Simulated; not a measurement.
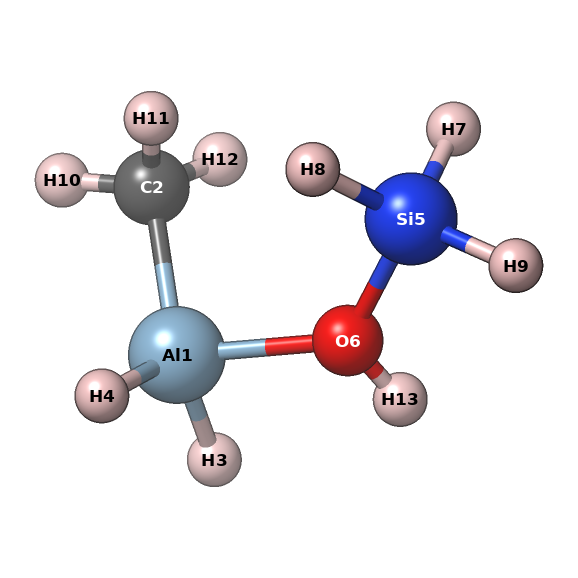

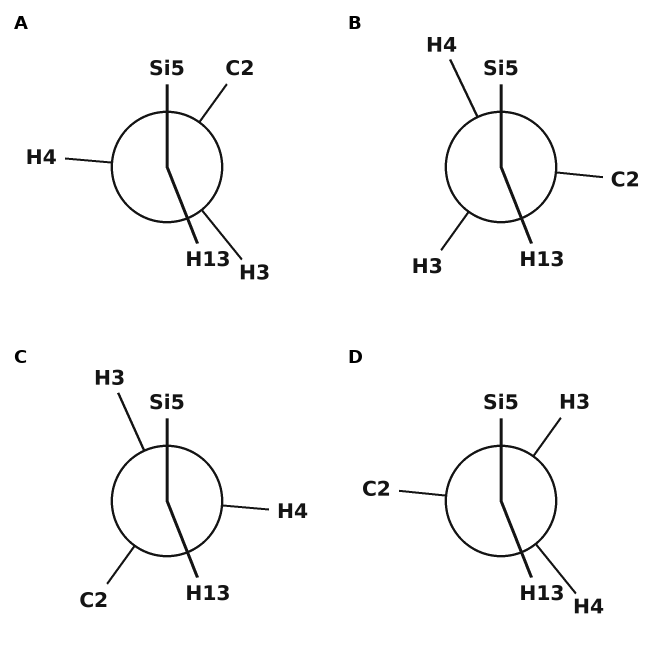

Atoms fade into the background with distance from the viewer. Bonds that would overlap in a projection are set slightly apart. The computed structure is the end point of a PBE0-D4/def2-TZVP optimisation.

Q: Which Newman projection shows the view along O6–Al1, with O6 in front?

A: A. The torsion angle Si5–O6–Al1–C2 is 36°, synclinal (gauche).

Time and hardware: the PBE0-D4/def2-TZVP run behind this (13 atoms in its input) needed 3.6 min on 4 threads of Intel Xeon at 2.5 GHz. The host was shared with other jobs. The program was a development build.
